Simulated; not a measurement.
## Nudged elastic band, with input and output: WH2Cl5OF

System: WH2Cl5OF.
Method: RKS PBE/def2-SVP.

It belongs to a series of runs on one base structure; here: band between the two ends.

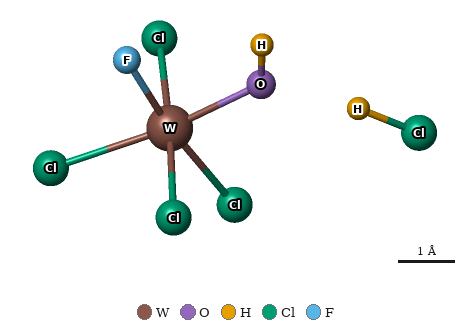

Figure 1. The input geometry (ball-and-stick view, seen at a tilt). Sticks mark near contacts. Bond lengths as drawn: Cl–H 1.31 Å, Cl–W 2.29 to 2.33 Å, F–W 1.90 Å, H–O 0.98 Å and O–W 1.92 Å.

Summary

- outcome: converged
- highest image above the start: 0.847 eV
- highest image above the end: 0.686 eV
- hardware: 4 threads of Intel Xeon @ 2.50GHz (Skylake/Cascade Lake), 12 GiB of memory available, shared host
- wall time: 11 min (CPU time 42 min)
- peak memory: 0.38 GiB

Notes

Whether the highest image is a saddle point, and of what order, was not checked.

Input
```yaml
crystal:
  periodic: [false, false, false]
  atoms:
    - { symbol: W, position_ang: [-0.122902, -0.072571, -0.272686] }
    - { symbol: O, position_ang: [-0.076053, 0.458544, 1.574031] }
    - { symbol: H, position_ang: [-0.874075, 0.450115, 2.142241] }
    - { symbol: Cl, position_ang: [2.116607, 0.341353, -0.477434] }
    - { symbol: Cl, position_ang: [-0.622284, 2.101758, -0.93487] }
    - { symbol: F, position_ang: [-1.961465, -0.353269, 0.108687] }
    - { symbol: Cl, position_ang: [0.302606, -2.287087, 0.303792] }
    - { symbol: Cl, position_ang: [-0.526133, -0.767666, -2.441932] }
    - { symbol: Cl, position_ang: [2.621311, 1.538944, 2.928644] }
    - { symbol: H, position_ang: [1.459887, 1.107678, 2.501025] }
basis:
  gaussian: { orbitals: def2-SVP }
hamiltonian:
  xc: pbe
neb:
  order_check: false
  images: 5
  f_tol: 0.05
  max_iterations: 60
  final_atoms:
    - { symbol: W, position_ang: [0.54484489, 0.31534992, -0.53034994] }
    - { symbol: O, position_ang: [-0.49377706, -0.29783505, 3.23567917] }
    - { symbol: H, position_ang: [-1.20379666, 0.04633717, 2.66058005] }
    - { symbol: Cl, position_ang: [2.43860088, 0.04810435, -1.81031629] }
    - { symbol: Cl, position_ang: [0.07896727, 2.34028121, -1.57265617] }
    - { symbol: F, position_ang: [-1.01106527, 0.58384004, 0.52190638] }
    - { symbol: Cl, position_ang: [0.9028933, -1.66518073, 0.58536402] }
    - { symbol: Cl, position_ang: [-0.77450976, -0.78426005, -2.08553462] }
    - { symbol: Cl, position_ang: [1.74001946, 1.45424561, 1.11368773] }
    - { symbol: H, position_ang: [0.09532194, 0.47691652, 3.31313768] }
  initial_path:
    images:
      - { positions_ang: [[-0.122902, -0.072571, -0.272686], [-0.076053, 0.458544, 1.574031], [-0.874075, 0.450115, 2.142241], [2.116607, 0.341353, -0.477434], [-0.622284, 2.101758, -0.93487], [-1.961465, -0.353269, 0.108687], [0.302606, -2.287087, 0.303792], [-0.526133, -0.767666, -2.441932], [2.621311, 1.538944, 2.928644], [1.459887, 1.107678, 2.501025]] }
      - { positions_ang: [[-0.07855319, -0.06717353, -0.17331681], [-0.05972657, 0.36584283, 1.8169671], [-0.89621204, 0.27650206, 2.31249134], [2.2110039, 0.21415452, -0.29735734], [-0.41553534, 2.1747561, -0.69723511], [-1.92083906, -0.25846898, 0.07128853], [0.20917963, -2.3358945, 0.29346417], [-0.33442606, -0.61295704, -2.41177024], [2.33237918, 1.65094823, 2.18775708], [1.27022854, 1.11008931, 2.32920927]] }
      - { positions_ang: [[-0.03420438, -0.06177607, -0.07394761], [-0.04340014, 0.27314166, 2.05990321], [-0.91834907, 0.10288913, 2.48274168], [2.30540081, 0.08695604, -0.11728068], [-0.20878667, 2.2477542, -0.45960023], [-1.88021312, -0.16366895, 0.03389007], [0.11575325, -2.384702, 0.28313633], [-0.14271911, -0.45824808, -2.38160847], [2.04344735, 1.76295245, 1.44687017], [1.08057009, 1.11250062, 2.15739354]] }
      - { positions_ang: [[0.01014444, -0.0563786, 0.02542158], [-0.02707372, 0.18044048, 2.30283931], [-0.94048611, -0.07072381, 2.65299201], [2.39979771, -0.04024244, 0.06279598], [-0.00203801, 2.3207523, -0.22196534], [-1.83958718, -0.06886893, -0.0035084], [0.02232688, -2.43350949, 0.2728085], [0.04898783, -0.30353912, -2.35144671], [1.75451553, 1.87495668, 0.70598325], [0.89091163, 1.11491193, 1.98557782]] }
      - { positions_ang: [[0.18837792, 0.06753091, -0.1598356], [-0.1826415, 0.02101531, 2.61378593], [-1.02825629, -0.03170348, 2.65552136], [2.4127321, -0.01079351, -0.56157478], [0.02496375, 2.32726194, -0.67219562], [-1.56341321, 0.14870073, 0.17162986], [0.31584902, -2.17739991, 0.37699367], [-0.22551136, -0.46377943, -2.26280935], [1.7496835, 1.73471966, 0.84188474], [0.62571506, 0.9022468, 2.42809777]] }
      - { positions_ang: [[0.36661141, 0.19144041, -0.34509277], [-0.33820928, -0.13840987, 2.92473255], [-1.11602648, 0.00731685, 2.65805071], [2.42566649, 0.01865542, -1.18594553], [0.05196551, 2.33377157, -1.12242589], [-1.28723924, 0.36627038, 0.34676812], [0.60937116, -1.92129032, 0.48117884], [-0.50001056, -0.62401974, -2.17417198], [1.74485148, 1.59448263, 0.97778623], [0.3605185, 0.68958166, 2.87061773]] }
      - { positions_ang: [[0.54484489, 0.31534992, -0.53034994], [-0.49377706, -0.29783505, 3.23567917], [-1.20379666, 0.04633717, 2.66058005], [2.43860088, 0.04810435, -1.81031629], [0.07896727, 2.34028121, -1.57265617], [-1.01106527, 0.58384004, 0.52190638], [0.9028933, -1.66518073, 0.58536402], [-0.77450976, -0.78426005, -2.08553462], [1.74001946, 1.45424561, 1.11368773], [0.09532194, 0.47691652, 3.31313768]] }
```

Launched with:
```bash
dft run input.yaml --threads 4 --pin off --max-ram 5120MiB --backend cpu --events-out ev --progress --plain --runs-dir out
```

The program's output
```
Engine: dft, x86_64-unknown-linux-gnu
Functional definition: PBE
  parameter kappa = 0.804
  parameter beta = 0.06672455060314922
  exchange = pbe_x(kappa = kappa, mu = beta*pi^2/3)
  correlation = pbe_c(beta = beta)
1689 factors; their error is unknown
mean field evaluation 1: about -69179.6568 eV, gradient 7.4e1 eV
mean field evaluation 2: about -68878.1552 eV, gradient 3.1e2 eV
mean field evaluation 4: about -69185.2958 eV, gradient 5.0e1 eV
mean field evaluation 8: about -69190.3662 eV, gradient 2.4e0 eV
mean field evaluation 16: about -69190.2797 eV, gradient 5.1e-2 eV
mean field -69190.27975200 eV, -2542.6958820299 hartree, gradient 6.5e-5 eV, S^2 0.000000; 0 other end points of the search recorded, 0 dependent functions left out
the calculation of the forces begins
reference -69190.27982431 eV, -2542.6958846874 hartree; 59, 59 occupied and 101, 101 virtual orbitals, 1689 factors
1689 factors; their error is unknown
mean field evaluation 32: about -69190.2069 eV, gradient 2.4e0 eV
mean field evaluation 64: about -69189.9623 eV, gradient 1.8e0 eV
mean field -69190.11968488 eV, -2542.6899996720 hartree, gradient 1.7e-5 eV, S^2 0.000000; 3 other end points of the search recorded, 0 dependent functions left out
[... from here on the field's lines of each further geometry are left out, up to the last ...]
NEB iter   1: max|band force component| = 1.432e1 eV/Å  barrier→ = 8.9180 eV  barrier← = 8.7579 eV  Δτ_max = 0.2000 Å  (943 SCF iters)
NEB iter   2: max|band force component| = 5.367e0 eV/Å  barrier→ = 5.2798 eV  barrier← = 5.1197 eV  Δτ_max = 0.1978 Å  (235 SCF iters)
NEB iter   3: max|band force component| = 2.639e0 eV/Å  barrier→ = 2.6283 eV  barrier← = 2.4683 eV  Δτ_max = 0.2000 Å  (225 SCF iters)
NEB iter   4: max|band force component| = 2.607e0 eV/Å  barrier→ = 1.6332 eV  barrier← = 1.4731 eV  Δτ_max = 0.1980 Å  (219 SCF iters)
NEB iter   5: max|band force component| = 8.170e-1 eV/Å  barrier→ = 1.0413 eV  barrier← = 0.8812 eV  Δτ_max = 0.0781 Å  (213 SCF iters)
NEB iter   6: max|band force component| = 4.078e-1 eV/Å  barrier→ = 0.9726 eV  barrier← = 0.8126 eV  CI = image 3  Δτ_max = 0.2000 Å  (192 SCF iters)
NEB iter   7: max|band force component| = 5.254e-1 eV/Å  barrier→ = 1.1274 eV  barrier← = 0.9673 eV  CI = image 3  Δτ_max = 0.1018 Å  (207 SCF iters)
NEB iter   8: max|band force component| = 6.080e-1 eV/Å  barrier→ = 1.2132 eV  barrier← = 1.0532 eV  CI = image 3  Δτ_max = 0.1022 Å  (198 SCF iters)
NEB iter   9: max|band force component| = 3.704e-1 eV/Å  barrier→ = 1.2352 eV  barrier← = 1.0751 eV  CI = image 3  Δτ_max = 0.2000 Å  (195 SCF iters)
NEB iter  10: max|band force component| = 3.083e-1 eV/Å  barrier→ = 1.2456 eV  barrier← = 1.0856 eV  CI = image 3  Δτ_max = 0.1989 Å  (190 SCF iters)
NEB iter  11: max|band force component| = 3.354e0 eV/Å  barrier→ = 1.2208 eV  barrier← = 1.0607 eV  CI = image 3  Δτ_max = 0.1007 Å  (196 SCF iters)
NEB iter  12: max|band force component| = 3.629e-1 eV/Å  barrier→ = 1.1920 eV  barrier← = 1.0319 eV  CI = image 3  Δτ_max = 0.1679 Å  (193 SCF iters)
NEB iter  13: max|band force component| = 2.948e-1 eV/Å  barrier→ = 1.1518 eV  barrier← = 0.9917 eV  CI = image 3  Δτ_max = 0.1841 Å  (183 SCF iters)
NEB iter  14: max|band force component| = 5.435e-1 eV/Å  barrier→ = 1.1226 eV  barrier← = 0.9625 eV  CI = image 3  Δτ_max = 0.0913 Å  (192 SCF iters)
NEB iter  15: max|band force component| = 4.908e-1 eV/Å  barrier→ = 1.0976 eV  barrier← = 0.9375 eV  CI = image 3  Δτ_max = 0.0921 Å  (196 SCF iters)
NEB iter  16: max|band force component| = 2.160e-1 eV/Å  barrier→ = 1.0648 eV  barrier← = 0.9047 eV  CI = image 3  Δτ_max = 0.1822 Å  (198 SCF iters)
NEB iter  17: max|band force component| = 2.790e-1 eV/Å  barrier→ = 0.9984 eV  barrier← = 0.8384 eV  CI = image 3  Δτ_max = 0.0921 Å  (192 SCF iters)
NEB iter  18: max|band force component| = 2.841e-1 eV/Å  barrier→ = 0.9665 eV  barrier← = 0.8064 eV  CI = image 3  Δτ_max = 0.0459 Å  (189 SCF iters)
NEB iter  19: max|band force component| = 2.731e-1 eV/Å  barrier→ = 0.9520 eV  barrier← = 0.7919 eV  CI = image 3  Δτ_max = 0.0459 Å  (172 SCF iters)
NEB iter  20: max|band force component| = 2.687e-1 eV/Å  barrier→ = 0.9365 eV  barrier← = 0.7764 eV  CI = image 3  Δτ_max = 0.0458 Å  (174 SCF iters)
NEB iter  21: max|band force component| = 2.948e-1 eV/Å  barrier→ = 0.9194 eV  barrier← = 0.7593 eV  CI = image 3  Δτ_max = 0.0458 Å  (174 SCF iters)
NEB iter  22: max|band force component| = 2.673e-1 eV/Å  barrier→ = 0.9044 eV  barrier← = 0.7443 eV  CI = image 3  Δτ_max = 0.0919 Å  (175 SCF iters)
NEB iter  23: max|band force component| = 1.877e-1 eV/Å  barrier→ = 0.8829 eV  barrier← = 0.7228 eV  CI = image 3  Δτ_max = 0.0920 Å  (191 SCF iters)
NEB iter  24: max|band force component| = 1.442e-1 eV/Å  barrier→ = 0.8671 eV  barrier← = 0.7071 eV  CI = image 3  Δτ_max = 0.0920 Å  (172 SCF iters)
NEB iter  25: max|band force component| = 1.339e-1 eV/Å  barrier→ = 0.8566 eV  barrier← = 0.6965 eV  CI = image 3  Δτ_max = 0.0915 Å  (174 SCF iters)
NEB iter  26: max|band force component| = 1.270e-1 eV/Å  barrier→ = 0.8524 eV  barrier← = 0.6923 eV  CI = image 3  Δτ_max = 0.0911 Å  (171 SCF iters)
NEB iter  27: max|band force component| = 1.048e-1 eV/Å  barrier→ = 0.8510 eV  barrier← = 0.6910 eV  CI = image 3  Δτ_max = 0.0916 Å  (171 SCF iters)
NEB iter  28: max|band force component| = 1.528e-1 eV/Å  barrier→ = 0.8510 eV  barrier← = 0.6910 eV  CI = image 3  Δτ_max = 0.0457 Å  (177 SCF iters)
NEB iter  29: max|band force component| = 1.194e-1 eV/Å  barrier→ = 0.8491 eV  barrier← = 0.6890 eV  CI = image 3  Δτ_max = 0.0458 Å  (166 SCF iters)
NEB iter  30: max|band force component| = 8.093e-2 eV/Å  barrier→ = 0.8479 eV  barrier← = 0.6879 eV  CI = image 3  Δτ_max = 0.0458 Å  (172 SCF iters)
NEB iter  31: max|band force component| = 8.068e-2 eV/Å  barrier→ = 0.8472 eV  barrier← = 0.6871 eV  CI = image 3  Δτ_max = 0.0459 Å  (171 SCF iters)
NEB iter  32: max|band force component| = 5.094e-2 eV/Å  barrier→ = 0.8467 eV  barrier← = 0.6866 eV  CI = image 3  Δτ_max = 0.0458 Å  (170 SCF iters)
the calculation of the forces begins
reference -69190.12005314 eV, -2542.6900132050 hartree; 59, 59 occupied and 101, 101 virtual orbitals, 1689 factors
1689 factors; their error is unknown
mean field evaluation 1664: about -69189.5359 eV, gradient 3.0e-1 eV
mean field -69189.43322683 eV, -2542.6647728036 hartree, gradient 1.8e-5 eV, S^2 0.000000; 1 other end points of the search recorded, 0 dependent functions left out
the calculation of the forces begins
reference -69189.43329885 eV, -2542.6647754505 hartree; 59, 59 occupied and 101, 101 virtual orbitals, 1689 factors
NEB iter  33: max|band force component| = 4.838e-2 eV/Å  barrier→ = 0.8465 eV  barrier← = 0.6865 eV  CI = image 3  Δτ_max = 0.0000 Å  (446 SCF iters)
```

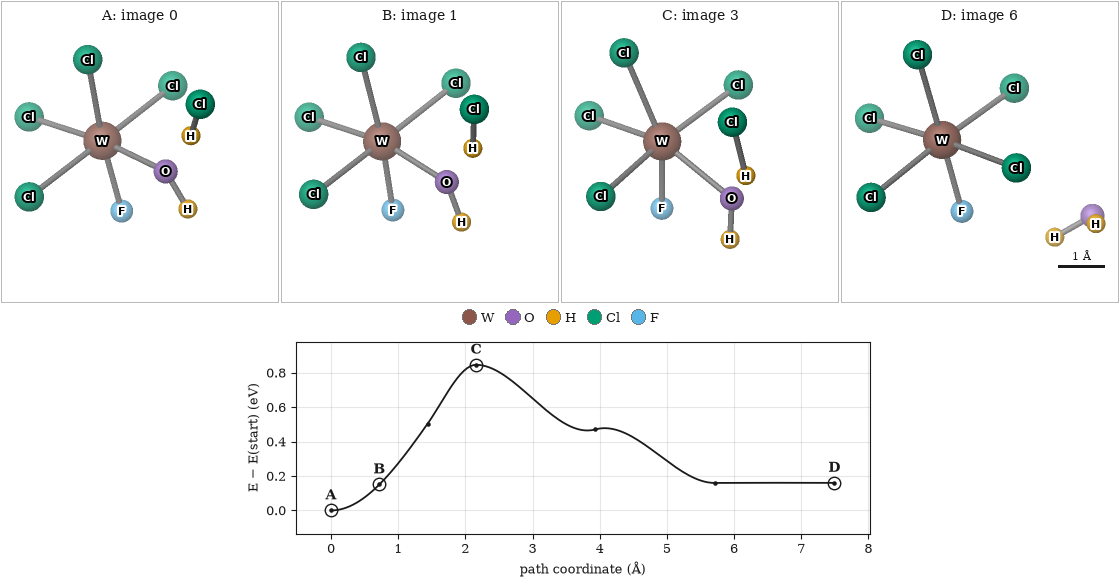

Figure 2. Images of the last band (counted from 0; ball-and-stick, seen at a tilt) above the energy along the path; the line is a cubic interpolation that uses the forces. The highest image is number 3, 0.847 eV above the start and 0.686 eV above the end (the climbing image); the end lies 0.160 eV above the start. The path is 7.49 Å long. The band converged in 33 iterations.

```
Total energy: -69189.43329885 eV, -2542.6647754505 hartree
Atom 0 at     0.207152     0.033644    -0.028463 Å, force     0.016146    -0.004904    -0.003353 eV/Å
Atom 1 at    -0.357757     0.420687     1.902878 Å, force    -0.012374     0.030060     0.013536 eV/Å
Atom 2 at    -1.316580     0.575702     2.034737 Å, force    -0.001779    -0.012943    -0.010249 eV/Å
Atom 3 at     2.267516     0.171654    -1.109803 Å, force    -0.003844     0.006876     0.000045 eV/Å
Atom 4 at    -0.080201     2.291793    -0.448575 Å, force     0.004983    -0.004529     0.000497 eV/Å
Atom 5 at    -1.695998    -0.186829     0.064804 Å, force    -0.014355    -0.012382     0.001919 eV/Å
Atom 6 at     0.812985    -2.028265     0.807079 Å, force    -0.002770     0.002597     0.003093 eV/Å
Atom 7 at    -0.400721    -0.796241    -2.121536 Å, force    -0.000186     0.006579     0.000994 eV/Å
Atom 8 at     2.140073     1.107316     1.968264 Å, force     0.010184    -0.003416    -0.000688 eV/Å
Atom 9 at     0.741030     0.928338     2.362112 Å, force     0.003995    -0.007939    -0.005794 eV/Å
Dipole moment:    -0.334934     0.078733     0.323651 e Å
this run last wrote the band of iteration 33 to [file]
```

The last band as extended XYZ (Å, eV, eV/Å)
```
10
Properties=species:S:1:pos:R:3:forces:R:3 image=0 energy=-69190.27975
W    -0.1229   -0.0726   -0.2727   -0.0121  -0.0019   0.0019
O    -0.0761    0.4585    1.5740    0.0122   0.0014  -0.0101
H    -0.8741    0.4501    2.1422   -0.0095   0.0000   0.0060
Cl    2.1166    0.3414   -0.4774   -0.0015  -0.0005  -0.0008
Cl   -0.6223    2.1018   -0.9349    0.0011  -0.0037   0.0031
F    -1.9615   -0.3533    0.1087    0.0119   0.0021  -0.0012
Cl    0.3026   -2.2871    0.3038   -0.0011   0.0076  -0.0049
Cl   -0.5261   -0.7677   -2.4419    0.0033  -0.0020   0.0088
Cl    2.6213    1.5389    2.9286   -0.0233  -0.0095  -0.0083
H     1.4599    1.1077    2.5010    0.0191   0.0066   0.0056
10
Properties=species:S:1:pos:R:3:forces:R:3 image=1 energy=-69190.12900
W    -0.0529   -0.0538   -0.1971   -0.0465  -0.0171  -0.0442
O    -0.2119    0.4511    1.6476    0.0569   0.0244  -0.0603
H    -1.0867    0.4913    2.0894    0.0814  -0.0011   0.0186
Cl    2.1609    0.2898   -0.7027   -0.0062   0.0347   0.1584
Cl   -0.4026    2.1789   -0.7575   -0.1045  -0.0389  -0.1166
F    -1.9211   -0.3396    0.0581   -0.0503  -0.0403   0.0074
Cl    0.5461   -2.1791    0.5282   -0.1156  -0.0595  -0.0893
Cl   -0.5540   -0.8024   -2.3171   -0.0098  -0.0032  -0.0633
Cl    2.5484    1.4183    2.6029    0.0797   0.0685   0.1647
H     1.2914    1.0633    2.4796    0.1149   0.0326   0.0246
10
Properties=species:S:1:pos:R:3:forces:R:3 image=2 energy=-69189.77479
W     0.0511   -0.0285   -0.1061   -0.1270  -0.0443  -0.0724
O    -0.3237    0.4370    1.7416    0.0302   0.0097  -0.1259
H    -1.2580    0.5283    2.0247    0.0250  -0.0513  -0.0386
Cl    2.1936    0.1911   -0.9633   -0.0438   0.0229   0.1463
Cl   -0.1871    2.2323   -0.5875   -0.0653  -0.0397  -0.1015
F    -1.8417   -0.2715    0.0331   -0.1250  -0.0549  -0.0442
Cl    0.7410   -2.0721    0.7362   -0.0751  -0.0446  -0.0714
Cl   -0.5046   -0.8512   -2.1921   -0.0553  -0.0158  -0.0739
Cl    2.3681    1.3113    2.3080    0.1645   0.1422   0.3089
H     1.0789    1.0412    2.4368    0.2718   0.0757   0.0726
10
Properties=species:S:1:pos:R:3:forces:R:3 image=3 energy=-69189.43323
W     0.2072    0.0336   -0.0285    0.0161  -0.0049  -0.0034
O    -0.3578    0.4207    1.9029   -0.0124   0.0301   0.0135
H    -1.3166    0.5757    2.0347   -0.0018  -0.0129  -0.0102
Cl    2.2675    0.1717   -1.1098   -0.0038   0.0069   0.0000
Cl   -0.0802    2.2918   -0.4486    0.0050  -0.0045   0.0005
F    -1.6960   -0.1868    0.0648   -0.0144  -0.0124   0.0019
Cl    0.8130   -2.0283    0.8071   -0.0028   0.0026   0.0031
Cl   -0.4007   -0.7962   -2.1215   -0.0002   0.0066   0.0010
Cl    2.1401    1.1073    1.9683    0.0102  -0.0034  -0.0007
H     0.7410    0.9283    2.3621    0.0040  -0.0079  -0.0058
10
Properties=species:S:1:pos:R:3:forces:R:3 image=4 energy=-69189.80879
W     0.5381    0.0689   -0.1289   -0.0086  -0.0271  -0.0094
O    -0.3419    0.4648    2.4533    0.0504  -0.0141  -0.0407
H    -1.2924    0.2860    2.3012    0.0035   0.0218  -0.0227
Cl    2.3754    0.0742   -1.5988   -0.0156   0.0131   0.0405
Cl   -0.0359    2.3125   -0.2891    0.0132  -0.0006   0.0221
F    -1.3093   -0.2229    0.2601   -0.0538  -0.0045  -0.0101
Cl    0.8244   -2.0805    0.6495   -0.0167  -0.0136   0.0006
Cl   -0.4154   -0.5097   -2.2138   -0.0084  -0.0067   0.0173
Cl    2.2838    0.7112    1.3057   -0.0213   0.0728   0.0518
H    -0.3092    1.4134    2.6922    0.0572  -0.0412  -0.0494
10
Properties=species:S:1:pos:R:3:forces:R:3 image=5 energy=-69190.11998
W     0.6268    0.1026   -0.5388    0.0198   0.0009  -0.0161
O    -0.4772    0.3555    3.3505    0.0033  -0.0053   0.0065
H    -1.1036    0.1073    2.6435   -0.0007   0.0044  -0.0042
Cl    2.4705    0.1339   -1.9189    0.0050   0.0104   0.0089
Cl    0.1199    2.3171   -1.0295    0.0081  -0.0008   0.0044
F    -0.9282    0.0684    0.5553   -0.0220  -0.0087   0.0096
Cl    1.0029   -2.1050    0.0493   -0.0050  -0.0048  -0.0011
Cl   -0.7121   -0.5868   -2.3085   -0.0097  -0.0039   0.0070
Cl    1.8507    0.7951    1.2881    0.0068   0.0041  -0.0109
H    -0.5321    1.3295    3.3406   -0.0055   0.0038  -0.0042
10
Properties=species:S:1:pos:R:3:forces:R:3 image=6 energy=-69190.11968
W     0.5448    0.3154   -0.5303   -0.0069  -0.0037  -0.0284
O    -0.4938   -0.2978    3.2357    0.0036   0.0007   0.0014
H    -1.2038    0.0463    2.6606    0.0073   0.0032   0.0042
Cl    2.4386    0.0481   -1.8103   -0.0028  -0.0048  -0.0006
Cl    0.0790    2.3403   -1.5727   -0.0015  -0.0043   0.0021
F    -1.0111    0.5838    0.5219   -0.0098   0.0080  -0.0010
Cl    0.9029   -1.6652    0.5854    0.0074  -0.0081   0.0024
Cl   -0.7745   -0.7843   -2.0855    0.0029   0.0033   0.0048
Cl    1.7400    1.4542    1.1137    0.0125   0.0127   0.0174
H     0.0953    0.4769    3.3131   -0.0127  -0.0070  -0.0024
```
